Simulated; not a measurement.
# Simulated STM of Ni(110) with every second atom of each close-packed row removed, part 3 of 3

Aim: Tersoff-Hamann images and vacuum spectra of Ni(110) with every second atom of each close-packed row removed.

Plane-wave DFT, PBE, built-in PAW (the session's first sound run).

So far, work function, upper face (eV): step 2 (relaxing the slab) 4.35.

## Step 3: Images and spectra (continued)

Level of this step: plane-wave DFT, PBE, built-in PAW; Tersoff-Hamann images.

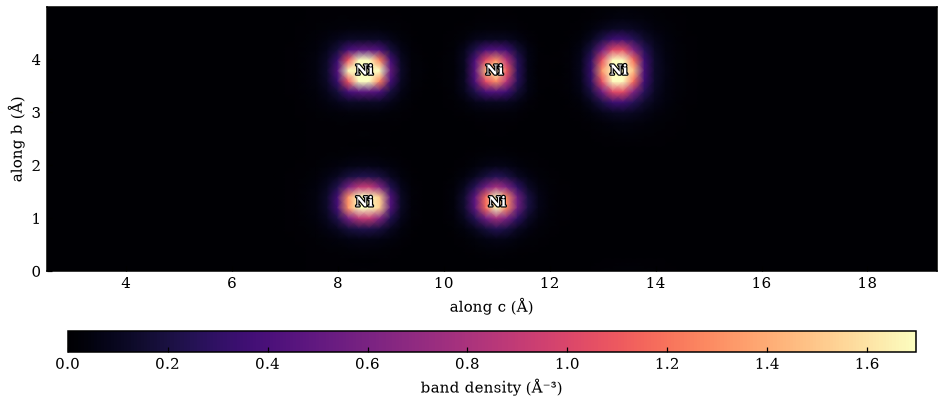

Band density in the cb plane at fractional x = 0.000, with atoms of Ni within 0.2 Å of it. The map starts off the cell's origin, so that atoms lie inside it. The far vacuum is left out of the map.

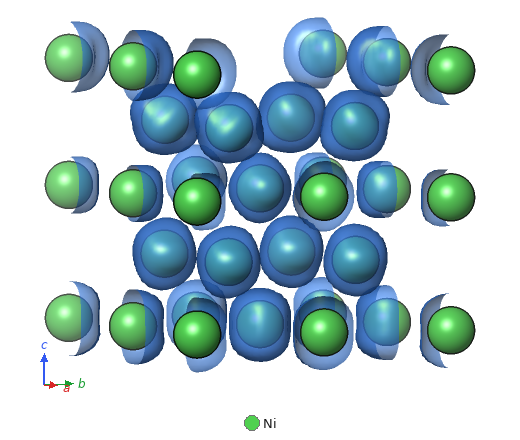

Surface of band density = 0.14 Å⁻³, which holds about 70 % of the integral of its size. 2×1×1 cells are drawn.

By hand: a state at energy E under a flat barrier decays with κ = 0.512 √(barrier in eV) Å⁻¹. For the window at +0.05 V the mean barrier is 4.36 − (+0.03) = 4.34 eV, so κ = 1.07 Å⁻¹ for states at the zone centre; the fit gives 1.10 Å⁻¹. It is larger, as for states with momentum along the surface, which decay faster.

Over the biases and setpoints the corrugation runs from 0.24 to 0.80 Å.

## Step 4: A changed input

A run with a changed input: it repeats the earlier run that gave the images with kpoints.mp_grid.grid from [18, 12, 1] to [4, 3, 1]; its output block differs too.

input.yaml reads:

```yaml
crystal:
  lattice:
    - [3.52, 0.0, 0.0]
    - [0.0, 4.9780317396, 0.0]
    - [0.0, 0.0, 21.9780317396]
  atoms:
    - { symbol: Ni, position: [0.0, 0.0, 0.3867498282], spin: 0.7 }
    - { symbol: Ni, position: [0.0, 0.5, 0.3867498282], spin: 0.7 }
    - { symbol: Ni, position: [0.5, 0.25, 0.4433749141], spin: 0.7 }
    - { symbol: Ni, position: [0.5, 0.75, 0.4433749141], spin: 0.7 }
    - { symbol: Ni, position: [0.0, 0.0, 0.4985661848], spin: 0.7 }
    - { symbol: Ni, position: [0.0, 0.5, 0.5008827101], spin: 0.7 }
    - { symbol: Ni, position: [0.5, 0.2521855626, 0.5559737265], spin: 0.7 }
    - { symbol: Ni, position: [0.5, 0.7478144374, 0.5559737265], spin: 0.7 }
    - { symbol: Ni, position: [0.0, 0.0, 0.6053194095], spin: 0.7 }
magnetization:
  spin_polarized: true
kpoints:
  mp_grid: { grid: [4, 3, 1] }
hamiltonian:
  xc: pbe
scf:
  occupations: { method: fermi_dirac, width: 0.05 }
  convergence: { dr2_threshold: 1.0e-09 }
  n_extra_bands: 20
efield:
  axis: 3
  dipole_correction: true
  ramp_position: 0.97
  ramp_width: 0.06
output:
  band_densities: [{ e_range: [-0.4, 0] }, { e_range: [0, 0.4] }]
  write_potential: true
  write_density: true
  volumetric_format: npy
```

Run with:

```sh
> dft run input.yaml --threads 4 --pin off --max-ram 6144MiB --backend cpu --events-out ev --progress --plain --runs-dir out
```

Numbers of over 12 decimals in the logs are rounded to 6 here.

Output:

```text
[...]
Crystal: 9 atoms, lattice volume = 385.114 Å³
Basis set: ecut = 420 eV, 7531 PW (Γ)
Bands: 101, of which v1, the nominal top of the filled ones, is band 81 counted from 1 (80 counted from 0)
Symmetry: 4 space group operations
k-points: 6 of 12
[...]
Starting moments: Σ|m| = 6.3 μB on 9 of 9 sites
[...]
SCF iter   1: F=—  HF=-52543.165480 eV  |F-HF|=—  |Δ(HF+E_count)|=         —  Δρ=2.79e-2 (↑2.59e-2 ↓2.79e-2)  dr2=9.96e0  dr2_m=2.01e0  M=7.860 μB ∫|m|=8.206 μB  β_m=1.00  ethr=3.10e-3  p=0.000 e·Å  D=4.17e-7 V/Å  ΔV_dip=-0.00 eV  dr2_dipole=1.87e-3  V_vac-E_F(+/−)=6.94/6.94 eV  ⟨swp⟩=11.3  Hψ=6230  notcnv=0  defer=32
[...]
SCF iter  21: F=-52552.015965 eV  HF=-52552.015965 eV  |F-HF|=5.17e-10  |Δ(HF+E_count)|=  1.60e-10  Δρ=2.33e-7 (↑5.23e-8 ↓2.33e-7)  dr2=3.45e-10  dr2_m=3.61e-11  M=6.325 μB ∫|m|=7.199 μB  ethr=1.00e-12  p=0.014 e·Å  D=6.56e-3 V/Å  ΔV_dip=-0.14 eV  dr2_dipole=5.00e-11  V_vac-E_F(+/−)=4.39/4.53 eV  ⟨swp⟩=13.2  Hψ=4384  notcnv=0
SCF 1 converged in 21 iterations: F = -52552.015965 eV  dr2 = 3.45e-10
[...]
SCF converged after 21 iterations
Magnetization: 6.3251 μB (84.1626 up, 77.8374 down)
Absolute magnetization: 7.2050 μB (∫|ρ↑−ρ↓|, with the PAW one-centre terms)
[...]
Per-site moments (μB) at R_I (Å): [(0.777915, 1.013720), (0.809592, 1.026719), (0.666236, 1.020282), (0.666236, 1.020282), (0.704717, 0.967818), (0.701076, 1.017585), (0.721931, 0.997686), (0.721931, 0.997686), (0.852993, 0.967818)]
Free energy (F): -52552.015965 eV
[...]
Internal energy: -52551.862050 eV  (E = F + TS)
E sigma→0 (E₀):  -52551.939008 eV
Entropy (-TS):   -0.153915 eV (-17.102 meV/atom)
Fermi energy:    1.332229 eV
Dipole field:    D = 0.006556 V/Å  (p = 0.013954 e·Å, saw-weighted, corrected)
Work function:   Φ+ = 4.3901 eV   Φ− = 4.5342 eV
[...]
--- Band table (eV; the first three rows and the last of 12) ---
  k-point 0 ↑: bands = [... 77 lower, 0.6286, 0.7217, 0.7370, 0.7437, 0.7701, 0.9006, 0.9838, 2.5415, ... 16 higher]
  k-point 1 ↑: bands = [... 77 lower, 0.5319, 0.5954, 0.6179, 0.6748, 0.7043, 0.7196, 0.7810, 0.9479, ... 16 higher]
  k-point 2 ↑: bands = [... 77 lower, 0.5633, 0.5784, 0.7346, 0.7438, 0.7700, 0.9327, 1.0863, 2.3113, ... 16 higher]
  k-point 5 ↓: bands = [... 77 lower, 1.2821, 1.2938, 1.3290, 1.5344, 1.5652, 1.6180, 2.1279, 2.1917, ... 16 higher]
--- Band densities, each state counted as filled ---
  window                                       electrons  max residual (eV)  cut levels
  e_range: [-0.4, 0]                 0.750000 + 6.416667             2.2e-6           0
  e_range: [0, 0.4]                  0.666667 + 5.916667             7.4e-6           0
```

It took 34 s on 4 threads of Arm Neoverse V1, shared host; peak memory 1.2 GiB.

| quantity | this run | earlier run | difference |
| --- | --- | --- | --- |
| work function, upper face (eV) | 4.390 | 4.364 | 0.026 |
| work function, lower face (eV) | 4.534 | 4.506 | 0.028 |
| dipole along the normal (e·Å) | 0.01395 | 0.01379 | 1.7e-4 |
| total moment (μB) | 6.325 | 6.520 | -0.20 |
| decay constant at -0.4 V (Å⁻¹) | 1.133 | 1.139 | -0.0058 |
| corrugation at -0.4 V, setpoint from 3 Å (Å) | 0.7063 | 0.6994 | 0.0068 |
| corrugation at -0.4 V, setpoint from 3 Å, polarised tip (Å) | 0.7058 | 0.7194 | -0.014 |
| decay constant at +0.4 V (Å⁻¹) | 1.096 | 1.084 | 0.012 |
| corrugation at +0.4 V, setpoint from 3 Å (Å) | 1.077 | 0.8022 | 0.27 |

What moves beyond 0.01 in its unit (for the dipole 0.5 % and 5e-5 e·Å, for corrugations under 0.1 Å a tenth of their size): corrugation at +0.4 V, setpoint from 3 Å (+0.274 Å), total moment (-0.195 μB), work function, lower face (+0.0279 eV), work function, upper face (+0.0261 eV) and dipole along the normal (+0.000168 e·Å), among others.

The change shows in the results, which are not taken further.

## Step 5: Varying the input

This step: plane-wave DFT, PBE, built-in PAW; Tersoff-Hamann images, but for the change named below.

Another changed input: it repeats the earlier run that gave the images with scf.mixing.algorithm to broyden, scf.mixing.beta to 0.3, scf.mixing.ndim to 4, hamiltonian.pseudopotentials to kind: paw, source: dft, scf.eigensolver.kind to davidson and basis.precision to f64; its output block differs too.

input.yaml, as its differences from that of step 4:

```diff
@@ -18,5 +18,6 @@
 kpoints:
-  mp_grid: { grid: [4, 3, 1] }
+  mp_grid: { grid: [18, 12, 1] }
 hamiltonian:
   xc: pbe
+  pseudopotentials: { kind: paw, source: dft }
 scf:
@@ -25,2 +26,4 @@
   n_extra_bands: 20
+  mixing: { algorithm: broyden, beta: 0.3, ndim: 4 }
+  eigensolver: { kind: davidson }
 efield:
@@ -35 +38,3 @@
   volumetric_format: npy
+basis:
+  precision: f64
```

Output:

```text
scf.n_extra_bands = 20 over 81 filled bands (N_el = 162.0): the run solves 101 bands
Engine: dft, aarch64-unknown-linux-gnu
Pseudopotentials: kind: paw
Pseudopotential: Ni, paw, valence charge 18, recommended cutoff 920 eV (normal), Ni.paw
Functional definition: PBE
  parameter kappa = 0.804
  parameter beta = 0.066725
  exchange = pbe_x(kappa = kappa, mu = beta*pi^2/3)
  correlation = pbe_c(beta = beta)
name one with --spill-dir DIR, on a local disk that has 1.95 GiB free on top of a fifth of its size, which is kept free (a 1 TiB disk: 206.75 GiB free)
with nothing else changed it takes a maximum of at least 7.23 GiB, with nothing to spare, and 7.95 GiB leaves up to a tenth: --max-ram 7.95GiB where that set the maximum, else more of the term that did, and with no share typed, where 7.95 GiB is over 0.88 of the host's memory or its container's limit, a share of 0.88 or more that holds the maximum too (--max-ram-frac F), where one does; The budget is ten elevenths of [...]
```

The job ended after 0.72 s (4 threads; peak memory 0.29 GiB).

The program refused the input before any cycle.

## Step 6: What came out

- work function: 4.36 eV
- filled states, sample bias -0.05 V, setpoint the mean density at 3 Å: corrugation 0.70 Å, highest over Ni
- filled states, sample bias -0.05 V, setpoint the mean density at 5 Å: corrugation 0.30 Å, highest over Ni
- filled states, sample bias -0.4 V, setpoint the mean density at 3 Å: corrugation 0.70 Å, highest over Ni
- filled states, sample bias -0.4 V, setpoint the mean density at 5 Å: corrugation 0.27 Å, highest over Ni
- filled states, sample bias -1.2 V, setpoint the mean density at 3 Å: corrugation 0.61 Å, highest over Ni
- filled states, sample bias -1.2 V, setpoint the mean density at 5 Å: corrugation 0.25 Å, highest over Ni
- empty states, sample bias +0.05 V, setpoint the mean density at 3 Å: corrugation 0.58 Å, highest over Ni
- empty states, sample bias +0.05 V, setpoint the mean density at 5 Å: corrugation 0.24 Å, highest over Ni
- empty states, sample bias +0.4 V, setpoint the mean density at 3 Å: corrugation 0.80 Å, highest over Ni
- empty states, sample bias +0.4 V, setpoint the mean density at 5 Å: corrugation 0.31 Å, highest over Ni
- empty states, sample bias +1.2 V, setpoint the mean density at 3 Å: corrugation 0.71 Å, highest over Ni
- empty states, sample bias +1.2 V, setpoint the mean density at 5 Å: corrugation 0.33 Å, highest over Ni

The bright spots lie over Ni in the filled states and over Ni in the empty states, with corrugations from 0.24 to 0.80 Å. Between 3 and 5 Å the density falls as exp(−2κz) with κ from 1.08 to 1.17 Å⁻¹, so the current drops by a factor of 8.7 to 10 per ångström. A spin-polarised tip changes the corrugation; over all biases run the largest change is from 0.61 to 0.67 Å. Windows of 0.1 eV or less hold few states of the mesh, so their images are sensitive to sampling. The Tersoff-Hamann model takes an s-wave tip and leaves out forces between tip and sample. The in-plane cell was held at the value typed in, not relaxed. The magnetic order is the one reached from the typed start; other orders were not compared.

[Logs are printed without paths, hosts, clocks, repeated set-up lines and the standing remarks that a program may print on its own settings, such as how far it seeks lower states.]

[Hosts, paths, dates, database ids (printed as entryN), source tags and the programs' standing remarks are cut or masked in the printed files.]
